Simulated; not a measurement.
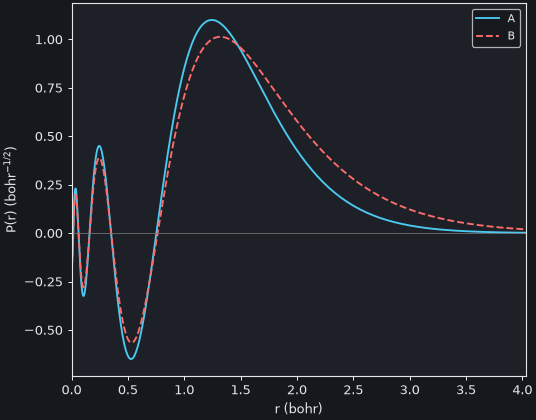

Two charge states of neptunium were computed: Np¹¹⁺ in [Xe] 4f14 5d10 6s2 6p2 (6p1/2: 1, 6p3/2: 1); Np⁺ in [Rn] 5f4 7s1 7p1 (5f5/2: 4, 7p1/2: 1). All numbers are computed, not measured: Dirac Kohn-Sham, BLYP, spin-unpolarised, spherical densities, finite nucleus (the in-house radial solver).

The plot shows P(r) = r R(r) of the 6s orbital in both runs (large components where relativistic).

### Which curve belongs to which run?

A is Np¹¹⁺ in [Xe] 4f14 5d10 6s2 6p2 (6p1/2: 1, 6p3/2: 1) (⟨r⟩ = 1.29 bohr, eigenvalue −195.9 eV); B is Np⁺ in [Rn] 5f4 7s1 7p1 (5f5/2: 4, 7p1/2: 1) (⟨r⟩ = 1.44 bohr, eigenvalue −57.7 eV). Fewer electrons screen less, so the orbital shrinks.

Of two timed runs behind this, the shorter took 0.24 s of wall time and the longer 0.27 s, on one thread (processor not recorded).
